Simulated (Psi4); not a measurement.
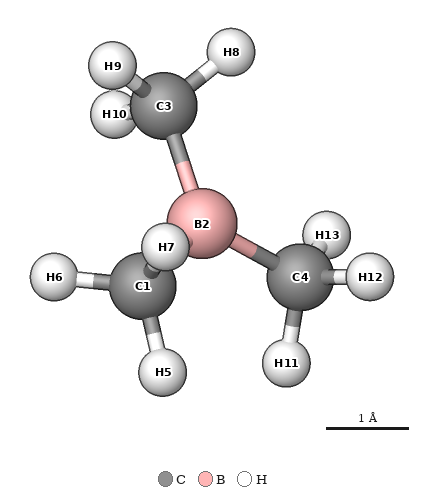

Fig. 1: The structure (ball-and-stick view, seen at a tilt; atoms are numbered from 1 in the order of the input). Bond lengths as drawn: B–C 1.57 Å and C–H 1.09 to 1.10 Å.

C3H9B (charge +1): energy and gradient calculation (part 1 of 2)

- system: C3H9B, charge +1, multiplicity 2
- method: wB97X/def2-SVP, UKS (Psi4 1.11)

The geometry is that of the parent species in another charge or spin state. The geometry comes from this level: PBE0-D4/def2-TZVP.

## Input (calc.dat)
```
memory 1.6 GB

molecule {
  1 2
  C     -0.854410     1.203250    -0.526250
  B      0.009670    -0.001820    -0.012960
  C      1.025940     0.218020     1.160910
  C     -0.157970    -1.424520    -0.651290
  H     -1.389200     1.030580    -1.462480
  H     -0.260570     2.119020    -0.618160
  H     -1.603200     1.429680     0.246020
  H      1.086650    -0.636310     1.841660
  H      0.876090     1.133000     1.738570
  H      2.022550     0.291940     0.699870
  H     -0.238440    -1.389520    -1.742070
  H     -1.123710    -1.821720    -0.305050
  H      0.606590    -2.151600    -0.368790
  symmetry c1
}

set globals {
  basis                def2-SVP
  reference            uks
  puream               true
  e_convergence        1e-09
  d_convergence        1e-08
  scf_type             pk
  dft_radial_points    99
  dft_spherical_points 590
  maxiter              100
}

e_tot, wfn = gradient('wb97x', return_wfn=True)
oeprop(wfn, 'WIBERG_LOWDIN_INDICES', 'DIPOLE', 'QUADRUPOLE', title='WB97X')
```

Launched with:
```bash
psi4 -n 1 calc.dat calc.out
```

## Output
```
Psi4 1.11 release

gradient() will perform analytic gradient computation.

   => Loading Basis Set <=

    Name: DEF2-SVP
    Role: ORBITAL
    Keyword: BASIS

         ---------------------------------------------------------
                                   SCF
                              UKS Reference
                        1 Threads,   1525 MiB Core
         ---------------------------------------------------------

  ==> Geometry <==

    Molecular point group: c1
    Full point group: C1

    Geometry (in Angstrom), charge = 1, multiplicity = 2:

       Center              X                  Y                   Z               Mass
    ------------   -----------------  -----------------  -----------------  -----------------
         C           -0.858792298671     1.204211617722    -0.520678660629    12.000000000000
         B            0.005287701329    -0.000858382278    -0.007388660629    11.009305360000
         C            1.021557701329     0.218981617722     1.166481339371    12.000000000000
         C           -0.162352298671    -1.423558382278    -0.645718660629    12.000000000000
         H           -1.393582298671     1.031541617722    -1.456908660629     1.007825032230
         H           -0.264952298671     2.119981617722    -0.612588660629     1.007825032230
         H           -1.607582298671     1.430641617722     0.251591339371     1.007825032230
         H            1.082267701329    -0.635348382278     1.847231339371     1.007825032230
         H            0.871707701329     1.133961617722     1.744141339371     1.007825032230
         H            2.018167701329     0.292901617722     0.705441339371     1.007825032230
         H           -0.242822298671    -1.388558382278    -1.736498660629     1.007825032230
         H           -1.128092298671    -1.820758382278    -0.299478660629     1.007825032230
         H            0.602207701329    -2.150638382278    -0.363218660629     1.007825032230

  Running in c1 symmetry.

  Rotational constants: A =      0.24573  B =      0.24371  C =      0.13104 [cm^-1]
  Rotational constants: A =   7366.75467  B =   7306.14286  C =   3928.39036 [MHz]
  Nuclear repulsion =  112.807452286940759

  Charge       = 1
  Multiplicity = 2
  Electrons    = 31
  Nalpha       = 16
  Nbeta        = 15

  ==> Algorithm <==

  SCF Algorithm Type is PK.
  DIIS enabled.
  MOM disabled.
  Fractional occupation disabled.
  Guess Type is SAD.
  Energy threshold   = 1.00e-09
  Density threshold  = 1.00e-08
  Integral threshold = 1.00e-12

  ==> Primary Basis <==

  Basis Set: DEF2-SVP
    Blend: DEF2-SVP
    Number of shells: 51
    Number of basis functions: 101
    Number of Cartesian functions: 105
    Spherical Harmonics?: true
    Max angular momentum: 2

  ==> DFT Potential <==

   => LibXC <=

    Version 7.1.2

   => Composite Functional: WB97X <=

    wB97X Hyb-GGA Exchange-Correlation Functional

    Deriv               =              1
    GGA                 =           TRUE
    Meta                =          FALSE

    Exchange Hybrid     =           TRUE
    MP2 Hybrid          =          FALSE

   => Exchange-Correlation Functionals <=

    1.0000   wB97X range-separated functional

   => Exact (HF) Exchange <=

    0.8423            HF,LR [omega = 0.3000]
    0.1577               HF

   => LibXC Density Thresholds  <==

    XC_HYB_GGA_XC_WB97X:  1.00E-14

   => Molecular Quadrature <=

    Radial Scheme          =       TREUTLER
    Pruning Scheme         =           NONE
    Nuclear Scheme         =       TREUTLER

    Blocking Scheme        =         OCTREE
    BS radius alpha        =              1
    Pruning alpha          =              1
    Radial Points          =             99
    Spherical Points       =            590
    Total Points           =         713276
    Total Blocks           =           4984
    Max Points             =            256
    Max Functions          =            100
    Weights Tolerance      =       1.00E-15

  ==> Integral Setup <==

  Using in-core PK algorithm.
   Calculation information:
      Number of atoms:                  13
      Number of AO shells:              51
      Number of primitives:             93
      Number of atomic orbitals:       105
      Number of basis functions:       101

      Integral cutoff                 1.00e-12
      Number of threads:                 1

  Performing in-core PK
  Using 39806928 doubles for integral storage.
  We computed 850656 shell quartets total.
  Whereas there are 879801 unique shell quartets.

  Computing range-separated integrals for PK
  We computed 850656 wK shell quartets total.
  Whereas there are 879801 wK unique shell quartets.

  ==> DiskJK: Disk-Based J/K Matrices <==

    J tasked:                  Yes
    K tasked:                  Yes
    wK tasked:                 Yes
    Omega:               3.000E-01
    Memory [MiB]:              793
    Schwarz Cutoff:          1E-12

  Cached 20.0% of DFT collocation blocks in 0.336 [GiB].

  Minimum eigenvalue in the overlap matrix is 4.3353731019E-03.
  Reciprocal condition number of the overlap matrix is 6.9200037755E-04.
    Using symmetric orthogonalization.

  ==> Pre-Iterations <==

  SCF Guess: Superposition of Atomic Densities via on-the-fly atomic UHF (no occupation information).

   -------------------------
    Irrep   Nso     Nmo
   -------------------------
     A        101     101
   -------------------------
    Total     101     101
   -------------------------

  ==> Iterations <==

                        Total Energy        Delta E     RMS |[F,P]|

   @UKS iter SAD:  -143.59218315782852   -1.43592e+02   0.00000e+00
   @UKS iter   1:  -143.90655551485867   -3.14372e-01   5.20607e-03 ADIIS/DIIS
   @UKS iter   2:  -144.01401104574097   -1.07456e-01   3.01237e-03 ADIIS/DIIS
   @UKS iter   3:  -144.06106744620931   -4.70564e-02   2.86246e-04 ADIIS/DIIS
   @UKS iter   4:  -144.06206267768744   -9.95231e-04   1.25512e-04 ADIIS/DIIS
   @UKS iter   5:  -144.06224048959038   -1.77812e-04   5.22176e-05 DIIS
   @UKS iter   6:  -144.06231609818539   -7.56086e-05   2.27697e-05 DIIS
   @UKS iter   7:  -144.06234303584799   -2.69377e-05   1.36431e-05 DIIS
   @UKS iter   8:  -144.06235129731346   -8.26147e-06   5.21606e-06 DIIS
   @UKS iter   9:  -144.06235344474101   -2.14743e-06   5.00258e-06 DIIS
   @UKS iter  10:  -144.06235437971159   -9.34971e-07   4.54825e-06 DIIS
   @UKS iter  11:  -144.06235639029984   -2.01059e-06   4.61929e-06 DIIS
   @UKS iter  12:  -144.06235868011578   -2.28982e-06   4.58413e-06 DIIS
   @UKS iter  13:  -144.06236814529444   -9.46518e-06   4.53580e-06 DIIS
   @UKS iter  14:  -144.06238914161429   -2.09963e-05   4.71068e-06 DIIS
   @UKS iter  15:  -144.06238345120116    5.69041e-06   4.36349e-06 DIIS
   @UKS iter  16:  -144.06244264412720   -5.91929e-05   2.08189e-05 DIIS
   @UKS iter  17:  -144.06242654713733    1.60970e-05   4.71123e-06 DIIS
   @UKS iter  18:  -144.06245040176657   -2.38546e-05   3.73370e-05 DIIS
   @UKS iter  19:  -144.06244904652365    1.35524e-06   3.97851e-05 DIIS
   @UKS iter  20:  -144.06245017070313   -1.12418e-06   3.78736e-05 DIIS
   @UKS iter  21:  -144.06245216427106   -1.99357e-06   3.39563e-05 DIIS
   @UKS iter  22:  -144.06245672085566   -4.55658e-06   2.27147e-05 DIIS
   @UKS iter  23:  -144.06246024747892   -3.52662e-06   4.30016e-06 DIIS
   @UKS iter  24:  -144.06246031200553   -6.45266e-08   4.02438e-06 DIIS
   @UKS iter  25:  -144.06246043230931   -1.20304e-07   7.61897e-07 DIIS
   @UKS iter  26:  -144.06246044216908   -9.85978e-09   3.85349e-07 DIIS
   @UKS iter  27:  -144.06246044356254   -1.39346e-09   1.32363e-07 DIIS
   @UKS iter  28:  -144.06246044394095   -3.78407e-10   1.21243e-08 DIIS
   @UKS iter  29:  -144.06246044394103   -8.52651e-14   5.95803e-09 DIIS
  Energy and wave function converged.

  ==> Post-Iterations <==

   Electrons on quadrature grid:
      Nalpha   =   16.0000014170 ; deviation = 1.417e-06
      Nbeta    =   15.0000015240 ; deviation = 1.524e-06
      Ntotal   =   31.0000029410 ; deviation = 2.941e-06

   @Spin Contamination Metric:   4.801755083E-03
   @S^2 Expected:                7.500000000E-01
   @S^2 Observed:                7.548017551E-01
   @S   Expected:                5.000000000E-01
   @S   Observed:                5.000000000E-01

    Orbital Energies [Eh]
    ---------------------

    Alpha Occupied:

       1A    -10.526094     2A    -10.469815     3A    -10.465591
       4A     -7.124447     5A     -1.106134     6A     -1.043693
       7A     -1.020123     8A     -0.810884     9A     -0.771484
      10A     -0.762461    11A     -0.752281    12A     -0.716087
      13A     -0.699557    14A     -0.696579    15A     -0.674303
      16A     -0.645882

    Alpha Virtual:

      17A     -0.156886    18A     -0.046337    19A      0.016186
      20A      0.019306    21A      0.022000    22A      0.027778
      23A      0.042208    24A      0.048094    25A      0.057542
      26A      0.068995    27A      0.142946    28A      0.169070
      29A      0.171687    30A      0.178525    31A      0.245788
      32A      0.258339    33A      0.280354    34A      0.363499
      35A      0.369298    36A      0.446472    37A      0.452412
      38A      0.505584    39A      0.511227    40A      0.528503
      41A      0.531699    42A      0.540841    43A      0.561361
      44A      0.568584    45A      0.575105    46A      0.585782
      47A      0.597144    48A      0.615948    49A      0.621674
      50A      0.628196    51A      0.635955    52A      0.694441
      53A      0.822617    54A      0.855661    55A      0.874557
      56A      0.898889    57A      1.091225    58A      1.109725
      59A      1.139698    60A      1.214655    61A      1.237365
      62A      1.320210    63A      1.343188    64A      1.426513
      65A      1.444268    66A      1.452299    67A      1.501869
      68A      1.506096    69A      1.658216    70A      1.669279
      71A      1.685877    72A      1.696073    73A      1.708040
      74A      1.730954    75A      1.784462    76A      1.795894
      77A      1.821720    78A      1.856254    79A      1.862992
      80A      1.903239    81A      1.936755    82A      2.021921
      83A      2.032768    84A      2.202876    85A      2.247001
      86A      2.251336    87A      2.319510    88A      2.340718
      89A      2.385165    90A      2.397414    91A      2.449316
      92A      2.460128    93A      2.570235    94A      2.634843
      95A      2.653216    96A      2.802344    97A      2.810703
      98A      2.847524    99A      2.859583   100A      2.890822
     101A      2.921353

    Beta Occupied:

       1A    -10.521602     2A    -10.468284     3A    -10.464313
       4A     -7.122777     5A     -1.081847     6A     -1.021443
       7A     -1.010607     8A     -0.763025     9A     -0.757856
      10A     -0.752843    11A     -0.732139    12A     -0.710077
      13A     -0.692152    14A     -0.679947    15A     -0.631827

    Beta Virtual:

      16A     -0.394990    17A     -0.151655    18A     -0.042775
      19A      0.020172    20A      0.024023    21A      0.026835
      22A      0.031016    23A      0.049391    24A      0.053476
      25A      0.060147    26A      0.072090    27A      0.151737
      28A      0.176076    29A      0.180158    30A      0.190233
      31A      0.263432    32A      0.270850    33A      0.288216
      34A      0.367807    35A      0.373778    36A      0.450020
      37A      0.466163    38A      0.509737    39A      0.516837
      40A      0.537109    41A      0.540002    42A      0.548706
      43A      0.570047    44A      0.577996    45A      0.582353
      46A      0.591336    47A      0.601837    48A      0.620053
      49A      0.626720    50A      0.634527    51A      0.642174
      52A      0.699033    53A      0.840402    54A      0.859905
      55A      0.883452    56A      0.903255    57A      1.106078
      58A      1.125604    59A      1.147836    60A      1.223458
      61A      1.245202    62A      1.328637    63A      1.347528
      64A      1.428678    65A      1.450289    66A      1.456621
      67A      1.511502    68A      1.517450    69A      1.662029
      70A      1.673571    71A      1.692955    72A      1.700546
      73A      1.712042    74A      1.735321    75A      1.795418
      76A      1.804607    77A      1.828812    78A      1.866595
      79A      1.871330    80A      1.911370    81A      1.942096
      82A      2.028770    83A      2.040806    84A      2.221587
      85A      2.257512    86A      2.260701    87A      2.333093
      88A      2.350379    89A      2.392785    90A      2.403792
      91A      2.459145    92A      2.469079    93A      2.581301
      94A      2.646931    95A      2.660018    96A      2.811936
      97A      2.822043    98A      2.852023    99A      2.864943
     100A      2.902479   101A      2.928974

    Final Occupation by Irrep:
              A
    DOCC [    15 ]
    SOCC [     1 ]
    NA   [    16 ]
    NB   [    15 ]

  @UKS Final Energy:  -144.06246044394103

   => Energetics <=

    Nuclear Repulsion Energy =            112.8074522869407588
    One-Electron Energy =                -407.7156813826270536
    Two-Electron Energy =                 166.5809801957088894
    DFT Exchange-Correlation Energy =     -15.7352115439636204
    Empirical Dispersion Energy =           0.0000000000000000
    VV10 Nonlocal Energy =                  0.0000000000000000
    Total Energy =                       -144.0624604439410348

  UHF NO Occupations:
  HONO-2 :   14  A 1.9995701
  HONO-1 :   15  A 1.9986458
  HONO-0 :   16  A 1.0000000
  LUNO+0 :   17  A 0.0013542
  LUNO+1 :   18  A 0.0004299
  LUNO+2 :   19  A 0.0002343
  LUNO+3 :   20  A 0.0001277

Computation Completed

Properties will be evaluated at   0.000000,   0.000000,   0.000000 [a0]

Properties computed using the SCF density matrix

 Multipole Moments:

 ------------------------------------------------------------------------------------
     Multipole            Electronic (a.u.)      Nuclear  (a.u.)        Total (a.u.)
 ------------------------------------------------------------------------------------

 L = 1.  Multiply by 2.5417464519 to convert [e a0] to [Debye]
 Dipole X            :         -0.0077496           -0.0638039           -0.0715535
 Dipole Y            :         -0.3595026            0.0136850           -0.3458177
 Dipole Z            :         -0.2071392            0.0817739           -0.1253654
 Magnitude           :                                                    0.3747349

 ------------------------------------------------------------------------------------

	total time  =         70 seconds =       1.17 minutes

         ------------------------------------------------------------
                                   SCF GRAD
         ------------------------------------------------------------

  ==> Geometry <==

    Molecular point group: c1
    Full point group: C1

    Geometry (in Angstrom), charge = 1, multiplicity = 2:
```

Timing: the Psi4 run behind this (13 atoms in its input) took 79 s of wall time on one thread of Intel Xeon 6975P-C (Granite Rapids). The host was shared, so the time is rough.
